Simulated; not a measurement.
# Phonon sideband

A model of a colour centre with displaced harmonic modes; the modes are chosen for illustration and stand for no material. The left panel shows three vibrations and how strongly an electronic transition excites each, the right one the spectrum that follows, at 200 K and 400 K. The transition without any vibration lies at 2.458 eV (dashed).

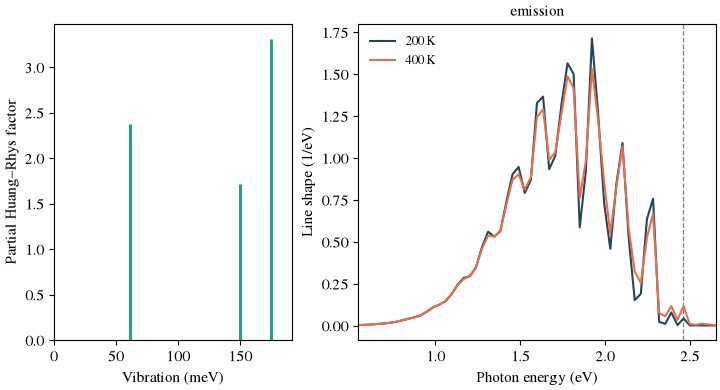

The Huang–Rhys factors add up to 7.40, the mean number of quanta that the transition leaves behind at low temperature. The mode at 174.5 meV carries the largest part of the relaxation energy, which is 0.98 eV in all. At absolute zero the zero-phonon line has a share exp(−7.40) = 0.00061 of the line shape, before the factor of the photon energy that emission and absorption add, so the spectrum is all sideband.

Unless a measurement is named, the values are calculated.

Run time: 1.6 s on 1 thread of Arm Neoverse N1, shared host (sum-sidebands (post-processing)).
